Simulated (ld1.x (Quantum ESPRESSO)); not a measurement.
# An ultrasoft potential for palladium, from input to tests

Do these settings give a usable potential? It is generated, then checked for transferability, scattering, ghosts and hardness.

Method: ld1.x (Quantum ESPRESSO) 7.5, PBE, scalar-relativistic.

### Step 1. The atom and the settings

Typed settings, in words:

```
element                 : palladium (Pd, Z = 46)
type                    : ultrasoft
frozen core             : [Ar] 3d10 4s2
valence charge          : 16
reference configuration : 4p6 4d10 5s0 5p0
partial waves           : 5s (bound, empty): rcut 2.00, rcutus 2.40 bohr; 5s channel at 3.2 Ry: rcut 2.00, rcutus 2.40 bohr; 4p (bound): rcut 1.40, rcutus 1.60 bohr; 5p (bound, empty): rcut 1.40, rcutus 1.60 bohr; 4d (bound): rcut 1.65, rcutus 1.75 bohr; 4d channel at 4.65 Ry: rcut 1.65, rcutus 1.75 bohr
local potential         : all-electron potential smoothed inside 1.35 bohr (lloc = -2)
core correction         : a·sin(br)/r model core inside 0.75 bohr
augmentation charge     : PSQ, inside the norm-conserving radii
```

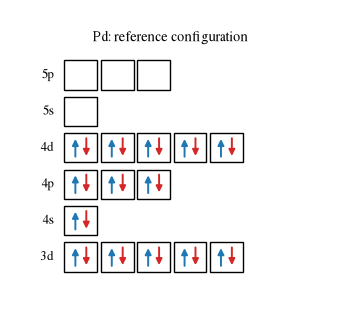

The outer shells as boxes. The arrows follow Hund's rule for the drawing; the calculation itself is spin-unpolarised.

An earlier all-electron run gives the scale for the radii.

All-electron outer shells of the reference configuration (PBE, scalar-relativistic, ld1.x):

| shell | level (eV) | outermost node (bohr) | outermost maximum (bohr) |
| --- | --- | --- | --- |
| 3d | -325.51 | – | 0.28 |
| 4s | -85.33 | 0.45 | 0.85 |
| 4p | -51.20 | 0.46 | 0.91 |
| 4d | -4.05 | 0.45 | 1.10 |
| 5s | -3.32 | 1.15 | 2.67 |
| 5p | -0.31 | 1.32 | 4.52 |

### Step 2. Generating the potential

Input file Pd.in:

```
 &input
   title='Pd', zed=46., rel=1, dft='PBE', iswitch=3,
   config='[Kr] 4d10 5s0 5p0',
   nld=3, rlderiv=2.60, eminld=-6.0, emaxld=5.0, deld=0.02
 /
 &inputp
   pseudotype=3, tm=.true., lloc=-2, rcloc=1.35,
   nlcc=.true., rcore=0.75,
   which_augfun='PSQ', rmatch_augfun_nc=.true.,
   file_pseudopw='Pd.UPF', file_wfcaegen='ae.wfc', file_wfcncgen='nc.wfc', file_beta='beta', file_chi='chi', file_wfcusgen='us.wfc'
 /
6
5S  1  0   0.00   0.00  2.00  2.40  0.0
5S  1  0   0.00   3.20  2.00  2.40  0.0
4P  2  1   6.00   0.00  1.40  1.60  0.0
5P  3  1   0.00   0.00  1.40  1.60  0.0
4D  3  2  10.00   0.00  1.65  1.75  0.0
4D  3  2   0.00   4.65  1.65  1.75  0.0
 &test
   configts(1)='4p6 4d10 5s0 5p0'
 /
```

The run is started by

```console
$ ld1.x < Pd.in > Pd.out
```

Output in Pd.out (without the banner and most projector matrices):

```text
     Program LD1 v.7.5
     --------------------------- All-electron run ----------------------------

     Pd
     scalar relativistic calculation

     atomic number is 46.00
     dft =PBE   lsd =0 sic =0 latt =0  beta=0.20 tr2=1.0E-14
     Exchange-correlation= PBE
                           (   1   4   3   4   0   0   0)
     mesh =1235 r(mesh) =  99.12271 a.u. xmin = -7.00 dx = 0.01250
     1 Ry =  13.60569312 eV, c = 137.03599908

     n l     nl                  e(Ry)          e(Ha)          e(eV)
     1 0     1S 1( 2.00)     -1776.1962      -888.0981    -24166.3802
     2 0     2S 1( 2.00)      -259.3229      -129.6615     -3528.2678
     2 1     2P 1( 6.00)      -232.4914      -116.2457     -3163.2072
     3 0     3S 1( 2.00)       -46.7496       -23.3748      -636.0611
     3 1     3P 1( 6.00)       -37.9302       -18.9651      -516.0664
     4 0     4S 1( 2.00)        -6.2717        -3.1359       -85.3312
     4 1     4P 1( 6.00)        -3.7630        -1.8815       -51.1986
     3 2     3D 1(10.00)       -23.9242       -11.9621      -325.5048
     4 2     4D 1(10.00)        -0.2975        -0.1487        -4.0476
     5 0     5S 1( 0.00)        -0.2441        -0.1221        -3.3218
     5 1     5P 1( 0.00)        -0.0230        -0.0115        -0.3132

     final scf error:  7.7E-16 reached in  27 iterations

     Etot =  -10091.788518 Ry,   -5045.894259 Ha, -137305.777636 eV

     Ekin =   10467.765978 Ry,    5233.882989 Ha,  142421.211579 eV
     Encl =  -24386.667587 Ry,  -12193.333794 Ha, -331797.515482 eV
     Eh   =    4114.946448 Ry,    2057.473224 Ha,   55986.698584 eV
     Exc  =    -287.833356 Ry,    -143.916678 Ha,   -3916.172318 eV

     normalization and overlap integrals

     s(1S/1S) =  1.000000  <r> =   0.0319  <r2> =    0.0014  r(max) =   0.0207
     s(2S/2S) =  1.000000  <r> =   0.1383  <r2> =    0.0226  r(max) =   0.1175
     s(2P/2P) =  1.000000  <r> =   0.1206  <r2> =    0.0178  r(max) =   0.0938
     s(3S/3S) =  1.000000  <r> =   0.3793  <r2> =    0.1646  r(max) =   0.3401
     s(3P/3P) =  1.000000  <r> =   0.3787  <r2> =    0.1666  r(max) =   0.3358
     s(4S/4S) =  1.000000  <r> =   0.9469  <r2> =    1.0171  r(max) =   0.8469
     s(4P/4P) =  1.000000  <r> =   1.0444  <r2> =    1.2533  r(max) =   0.9129
     s(3D/3D) =  1.000000  <r> =   0.3576  <r2> =    0.1526  r(max) =   0.2819
     s(4D/4D) =  1.000000  <r> =   1.5904  <r2> =    3.2563  r(max) =   1.1012
     s(5S/5S) =  1.000000  <r> =   3.4552  <r2> =   14.0373  r(max) =   2.6748
     s(5P/5P) =  1.000000  <r> =   6.4137  <r2> =   52.0723  r(max) =   4.5216

     ------------------------ End of All-electron run ------------------------

     --------------------- Generating US pseudopotential ---------------------

      Generating local potential from pseudized AE potential:
      Matching radius rcloc =   1.3500
      Enforcing V''(0)=0 (lloc=-2)

      Local pseudo, rcloc= 1.345 Estimated cut-off energy=    17.88 Ry

      Computing core charge for nlcc:

       r > 0.76 : true rho core
       r < 0.76 : rho core = a sin(br)/r    a=  13.47  b=   3.37

      Integrated core pseudo-charge :   4.96
      Wfc-us  5S rcutus= 2.390  Estimated cut-off energy=     7.50 Ry
      Wfc-us  5S rcutus= 2.390  Estimated cut-off energy=    14.12 Ry
      Wfc-us  4P rcutus= 1.602  Estimated cut-off energy=    32.98 Ry
      Wfc-us  5P rcutus= 1.602  Estimated cut-off energy=    59.84 Ry
      Wfc-us  4D rcutus= 1.771  Estimated cut-off energy=    36.86 Ry
      Wfc-us  4D rcutus= 1.771  Estimated cut-off energy=    69.32 Ry

     Q pseudized with Bessel functions
     Expected ecutrho=     176.1687 due to l1=  1   l2=  2

     ------------------- End of pseudopotential generation -------------------

     [... the all-electron block is printed once more ...]


     Computing logarithmic derivative in   2.59251
     Computing logarithmic derivative in   2.59251
     Computing the partial wave expansion
     R is outside the sphere for l=    0 j= 0.00
     R is outside the sphere for l=    0 j= 0.00
     R is outside the sphere for l=    1 j= 0.00
     R is outside the sphere for l=    1 j= 0.00
     R is outside the sphere for l=    2 j= 0.00
     R is outside the sphere for l=    2 j= 0.00

     ---------------------- Testing the pseudopotential ----------------------

     Pd
     scalar relativistic calculation

     atomic number is 46.00   valence charge is 16.00
     dft =PBE   lsd =0 sic =0 latt =0  beta=0.20 tr2=1.0E-14
     mesh =1235 r(mesh) =  99.12271 xmin = -7.00 dx = 0.01250

     n l     nl             e AE (Ry)        e PS (Ry)    De AE-PS (Ry)
     2 1     4P   1( 6.00)       -3.76303       -3.76303       -0.00000
     3 2     4D   1(10.00)       -0.29749       -0.29749        0.00000
     1 0     5S   1( 0.00)       -0.24415       -0.24415        0.00000
     3 1     5P   1( 0.00)       -0.02302       -0.02304        0.00002

     eps = 6.3E-16  iter =  4

     Etot =  -10091.788518 Ry,   -5045.894259 Ha, -137305.777636 eV
     Etotps =  -203.741540 Ry,    -101.870770 Ha,   -2772.044867 eV

     Ekin =      65.713648 Ry,      32.856824 Ha,     894.079729 eV
     Encl =    -419.508771 Ry,    -209.754386 Ha,   -5707.707604 eV
     Ehrt =     174.451528 Ry,      87.225764 Ha,    2373.533950 eV
     Ecxc =     -33.966668 Ry,     -16.983334 Ha,    -462.140062 eV
     (Ecc =      -8.468970 Ry,      -4.234485 Ha,    -115.226209 eV)
     Epseu=       9.568724 Ry,       4.784362 Ha,     130.189120 eV

     ---------------------- End of pseudopotential test ----------------------
```

Wall time 1.9 s (1 thread of Neoverse-V1, shared host). This counts the later configuration tests of the new file too.

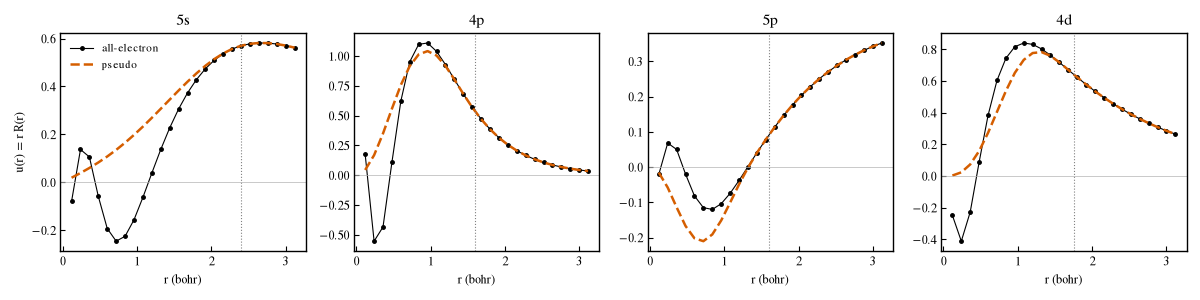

Bound waves of the atom and their pseudo partners (5s, 4p, 5p, 4d), with the matching radii dotted. The curves join 26 sampled radii, too few to resolve the innermost nodes.

### Step 3. Configuration tests

Input file Pd.test.in:

```
 &input
   title='Pd', zed=46., rel=1, dft='PBE', iswitch=2,
   config='[Kr] 4d10 5s0 5p0'
 /
 &test
   file_pseudo='Pd.UPF', nconf=8,
   configts(1)='4p6 4d10 5s0 5p0',
   configts(2)='4p6 4d9 5s0 5p0',
   configts(3)='4p6 4d8 5s0 5p0',
   configts(4)='4p6 4d7 5s0 5p0',
   configts(5)='4p6 4d9.5 5s0 5p0',
   configts(6)='4p6 4d9 5s0 5p1',
   configts(7)='4p6 4d6 5s0 5p0',
   configts(8)='4p5 4d10 5s0 5p0'
 /
```

The run is started by

```console
$ ld1.x < Pd.test.in > Pd.test.out
```

Pd.test.out, the pseudopotential blocks:

```text
     ---------------------- Testing the pseudopotential ----------------------

     Pd
     scalar relativistic calculation

     atomic number is 46.00   valence charge is 16.00
     dft =PBE   lsd =0 sic =0 latt =0  beta=0.20 tr2=1.0E-14
     mesh =1235 r(mesh) =  99.12271 xmin = -7.00 dx = 0.01250

     n l     nl             e AE (Ry)        e PS (Ry)    De AE-PS (Ry)
     2 1     4P   1( 6.00)       -3.76303       -3.76303       -0.00000
     3 2     4D   1(10.00)       -0.29749       -0.29749        0.00000
     1 0     5S   1( 0.00)       -0.24415       -0.24415        0.00000
     3 1     5P   1( 0.00)       -0.02302       -0.02304        0.00002

     eps = 6.3E-16  iter =  4

     Etot =  -10091.788518 Ry,   -5045.894259 Ha, -137305.777636 eV
     Etotps =  -203.741540 Ry,    -101.870770 Ha,   -2772.044867 eV

     Ekin =      65.713648 Ry,      32.856824 Ha,     894.079729 eV
     Encl =    -419.508771 Ry,    -209.754386 Ha,   -5707.707604 eV
     Ehrt =     174.451528 Ry,      87.225764 Ha,    2373.533950 eV
     Ecxc =     -33.966668 Ry,     -16.983334 Ha,    -462.140062 eV
     (Ecc =      -8.468970 Ry,      -4.234485 Ha,    -115.226209 eV)
     Epseu=       9.568724 Ry,       4.784362 Ha,     130.189120 eV

     ---------------------- End of pseudopotential test ----------------------

     ---------------------- Testing the pseudopotential ----------------------

     Pd
     [...]
     n l     nl             e AE (Ry)        e PS (Ry)    De AE-PS (Ry)
     2 1     4P   1( 6.00)       -4.59111       -4.59190        0.00079
     3 2     4D   1( 9.00)       -1.07411       -1.07438        0.00027
     1 0     5S   1( 0.00)       -0.81158       -0.81149       -0.00009
     3 1     5P   1( 0.00)       -0.45944       -0.45908       -0.00037

     eps = 8.0E-16  iter =  9

     Etot =  -10091.118567 Ry,   -5045.559283 Ha, -137296.662487 eV
     Etotps =  -203.071581 Ry,    -101.535790 Ha,   -2762.929611 eV
     dEtot_ae =       0.669951 Ry
     dEtot_ps =       0.669959 Ry,   Delta E=      -0.000008 Ry

     [...]
     ---------------------- End of pseudopotential test ----------------------

     ---------------------- Testing the pseudopotential ----------------------

     Pd
     [...]
     n l     nl             e AE (Ry)        e PS (Ry)    De AE-PS (Ry)
     2 1     4P   1( 6.00)       -5.59285       -5.59833        0.00547  !
     3 2     4D   1( 8.00)       -2.00839       -2.01242        0.00403
     1 0     5S   1( 0.00)       -1.48819       -1.48861        0.00042
     3 1     5P   1( 0.00)       -1.03472       -1.03254       -0.00218

     eps = 9.5E-15  iter = 13

     Etot =  -10089.588436 Ry,   -5044.794218 Ha, -137275.843995 eV
     Etotps =  -201.539712 Ry,    -100.769856 Ha,   -2742.087480 eV
     dEtot_ae =       2.200082 Ry
     dEtot_ps =       2.201827 Ry,   Delta E=      -0.001745 Ry

     [...]
     ---------------------- End of pseudopotential test ----------------------

     ---------------------- Testing the pseudopotential ----------------------

     Pd
     [...]
     n l     nl             e AE (Ry)        e PS (Ry)    De AE-PS (Ry)
     2 1     4P   1( 6.00)       -6.72078       -6.74019        0.01941  !
     3 2     4D   1( 7.00)       -3.06040       -3.07688        0.01648  !
     1 0     5S   1( 0.00)       -2.24747       -2.25041        0.00294
     3 1     5P   1( 0.00)       -1.70442       -1.69753       -0.00689  !

     eps = 3.4E-15  iter = 11

     Etot =  -10087.063043 Ry,   -5043.531521 Ha, -137241.484272 eV
     Etotps =  -199.004807 Ry,     -99.502404 Ha,   -2707.598338 eV
     dEtot_ae =       4.725475 Ry
     dEtot_ps =       4.736733 Ry,   Delta E=      -0.011257 Ry

     [...]
     ---------------------- End of pseudopotential test ----------------------

     ---------------------- Testing the pseudopotential ----------------------

     Pd
     [...]
     n l     nl             e AE (Ry)        e PS (Ry)    De AE-PS (Ry)
     2 1     4P   1( 6.00)       -4.15067       -4.15086        0.00019
     3 2     4D   1( 9.50)       -0.66208       -0.66205       -0.00003
     1 0     5S   1( 0.00)       -0.51149       -0.51144       -0.00005
     3 1     5P   1( 0.00)       -0.21806       -0.21799       -0.00007

     eps = 6.5E-17  iter =  9

     Etot =  -10091.550850 Ry,   -5045.775425 Ha, -137302.543995 eV
     Etotps =  -203.503904 Ry,    -101.751952 Ha,   -2768.811667 eV
     dEtot_ae =       0.237668 Ry
     dEtot_ps =       0.237636 Ry,   Delta E=       0.000032 Ry

     [...]
     ---------------------- End of pseudopotential test ----------------------

     ---------------------- Testing the pseudopotential ----------------------

     Pd
     [...]
     n l     nl             e AE (Ry)        e PS (Ry)    De AE-PS (Ry)
     2 1     4P   1( 6.00)       -4.14307       -4.14503        0.00196
     3 2     4D   1( 9.00)       -0.62724       -0.62845        0.00120
     1 0     5S   1( 0.00)       -0.41275       -0.41296        0.00022
     3 1     5P   1( 1.00)       -0.12492       -0.12472       -0.00019

     eps = 6.9E-15  iter = 13

     Etot =  -10091.403492 Ry,   -5045.701746 Ha, -137300.539090 eV
     Etotps =  -203.356206 Ry,    -101.678103 Ha,   -2766.802131 eV
     dEtot_ae =       0.385026 Ry
     dEtot_ps =       0.385334 Ry,   Delta E=      -0.000308 Ry

     [...]
     ---------------------- End of pseudopotential test ----------------------

     ---------------------- Testing the pseudopotential ----------------------

     Pd
     [...]
     n l     nl             e AE (Ry)        e PS (Ry)    De AE-PS (Ry)
     2 1     4P   1( 6.00)       -7.94944       -7.99748        0.04804  !
     3 2     4D   1( 6.00)       -4.20893       -4.25192        0.04299  !
     1 0     5S   1( 0.00)       -3.07584       -3.08463        0.00879  !
     3 1     5P   1( 0.00)       -2.45090       -2.43414       -0.01677  !

     eps = 2.9E-15  iter = 14

     Etot =  -10083.436205 Ry,   -5041.718103 Ha, -137192.138636 eV
     Etotps =  -195.349184 Ry,     -97.674592 Ha,   -2657.861043 eV
     dEtot_ae =       8.352312 Ry
     dEtot_ps =       8.392356 Ry,   Delta E=      -0.040044 Ry

     [...]
     ---------------------- End of pseudopotential test ----------------------

     ---------------------- Testing the pseudopotential ----------------------

     Pd
     [...]
     n l     nl             e AE (Ry)        e PS (Ry)    De AE-PS (Ry)
     2 1     4P   1( 5.00)       -4.68470       -4.68157       -0.00313
     3 2     4D   1(10.00)       -1.13398       -1.13500        0.00102
     1 0     5S   1( 0.00)       -0.81976       -0.81970       -0.00005
     3 1     5P   1( 0.00)       -0.46200       -0.46125       -0.00075

     eps = 3.5E-15  iter = 11

     Etot =  -10087.586964 Ry,   -5043.793482 Ha, -137248.612590 eV
     Etotps =  -199.539355 Ry,     -99.769677 Ha,   -2714.871224 eV
     dEtot_ae =       4.201553 Ry
     dEtot_ps =       4.202185 Ry,   Delta E=      -0.000632 Ry

     [...]
     ---------------------- End of pseudopotential test ----------------------
```

Excitation and ionisation energies from 4p6 4d10 5s0 5p0, with the error of the potential.

```csv
valence configuration,charge,ΔE all-electron (eV),error AE − PS (meV)
4p6 4d9 5s0 5p0,+1,9.115,-0.1
4p6 4d8 5s0 5p0,+2,29.934,-24
4p6 4d7 5s0 5p0,+3,64.293,-153
4p6 4d9.5 5s0 5p0,+0.5,3.234,+0.4
4p6 4d9 5s0 5p1,0,5.239,-4.2
4p6 4d6 5s0 5p0,+4,113.639,-545
4p5 4d10 5s0 5p0,+1,57.165,-8.6
```

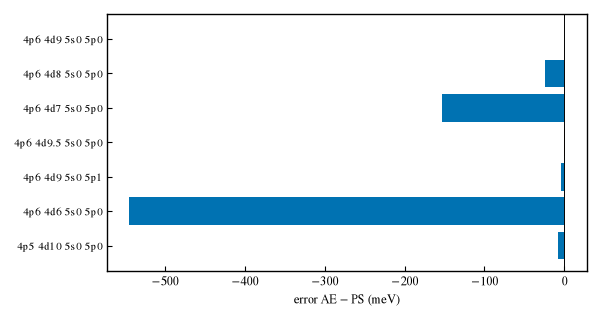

Error of the potential in each test configuration.

### Step 4. Does it scatter like the atom?

Taken from the files of the generation run. The phase is arctan(r·u′/u) with u = r·R, unwrapped, with energies in Ry. A pole is an energy at which the radial function vanishes at the test radius. The pseudo phase is shifted by a multiple of π to meet the all-electron one at the reference energy. Levels narrower than the energy grid can be missing from the poles. The last column is the largest difference on the grid between −1 and +1 Ry.

| channel | radius (bohr) | reference (Ry) | poles AE | poles PS | window around the reference with phases within 0.05 rad (Ry) | largest difference near zero (rad) |
| --- | --- | --- | --- | --- | --- | --- |
| s | 2.59 | -0.24 | 2.22 | -1.33, 2.21 | above -1.3 | 0.000 |
| p | 2.59 | -0.02 | -3.73, 3.48 | -3.73, 3.44 | the whole range | 0.001 |
| d | 2.59 | -0.30 | 0.01 | 0.01 | the whole range | 0.001 |

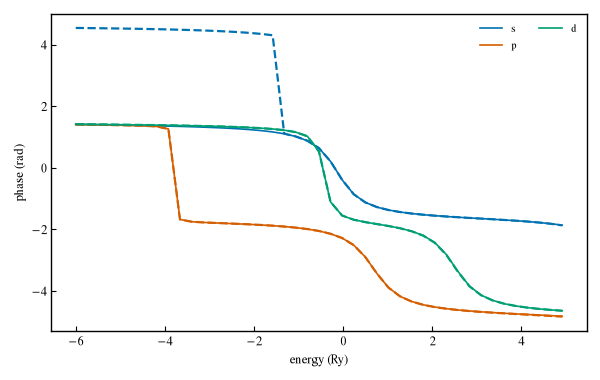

Phases by channel: all-electron solid, pseudo dashed.

### Step 5. Cutoff and ghost test in a Bessel basis

This step uses the generator's waves and projectors in a separate script. Basis: spherical Bessel functions vanishing at 20 bohr, q² up to the cutoff; potential fixed at the reference.

All-electron valence levels (Ry): 5s -0.2442, 4p -3.7630, 5p -0.0230, 4d -0.2975. The lowest levels of each channel (Ry) by cutoff; the last column sums, over occupied levels, occupation times the distance from the level at 400 Ry. A positive value at high cutoff is not a bound level.

| cutoff (Ry) | s #1 | s #2 | p #1 | p #2 | d #1 | f #1 | Σ f·Δε (mRy) |
| --- | --- | --- | --- | --- | --- | --- | --- |
| 8 | -0.2441 | 0.0218 | -2.8303 | -0.0010 | 0.0571 | 0.1140 | 9142.5 |
| 12 | -0.2441 | 0.0218 | -3.4191 | -0.0088 | -0.0938 | 0.1140 | 4101.3 |
| 18 | -0.7027 | -0.2441 | -3.6895 | -0.0142 | -0.2464 | 0.1140 | 952.4 |
| 25 | -1.1981 | -0.2442 | -3.7530 | -0.0172 | -0.2857 | 0.1140 | 178.2 |
| 35 | -1.3264 | -0.2442 | -3.7622 | -0.0205 | -0.2969 | 0.1140 | 11.6 |
| 40 | -1.3298 | -0.2442 | -3.7623 | -0.0215 | -0.2970 | 0.1140 | 9.7 |
| 50 | -1.3300 | -0.2442 | -3.7627 | -0.0224 | -0.2973 | 0.1140 | 4.0 |
| 60 | -1.3306 | -0.2442 | -3.7630 | -0.0225 | -0.2974 | 0.1140 | 1.3 |
| 80 | -1.3317 | -0.2442 | -3.7630 | -0.0225 | -0.2975 | 0.1140 | 0.7 |
| 100 | -1.3318 | -0.2442 | -3.7630 | -0.0225 | -0.2975 | 0.1140 | 0.3 |
| 400 | -1.3318 | -0.2442 | -3.7631 | -0.0225 | -0.2975 | 0.1140 | 0.0 |

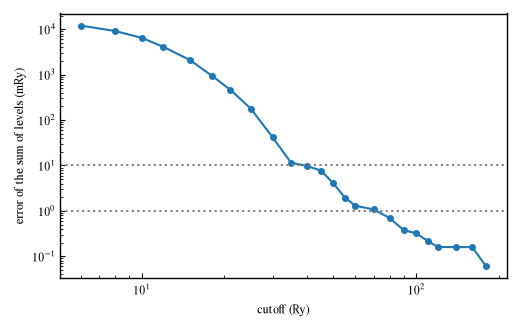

Occupation-weighted error of the valence levels against the cutoff; the dotted lines mark 10 and 1 mRy.

The sum stays within 10 mRy from 40 Ry and within 1 mRy from 80 Ry. The sum leaves out empty levels, which can need more. Ghost test: ghost state, bound below the all-electron valence or empty levels of the same l: s at -18.1 eV.

### Step 6. Results

| quantity | value |
| --- | --- |
| cutoffs for 10 and 1 mRy, occupied levels | 40 Ry and 80 Ry |
| bound ghosts | s at -18.12 eV |
| largest test error (AE − PS) | -545 meV, for 4p6 4d6 5s0 5p0 |
| largest phase difference near zero energy, channels read | 0.001 rad |
| lowest eigenvalue of the overlap (Bessel basis) | 0.131 (p) |
| density cutoff estimated by the generator | 176 Ry |

What this shows: A bound ghost (s) makes it unfit for use: electrons can fall into a state that the atom doesn't have. The worst unpolarised test, 4p6 4d6 5s0 5p0, is off by 545 meV on 113.6 eV; by total energies transferability rates as poor. That test lies far up in energy; among those under 40 eV, nearer to bonding, the largest error is 24 meV. It counts as of middling hardness, with 40 Ry needed at the looser tolerance. Near zero energy the phases of the channels with partial waves agree within 0.001 rad. These are tests on the free atom; a crystal test is still owed.
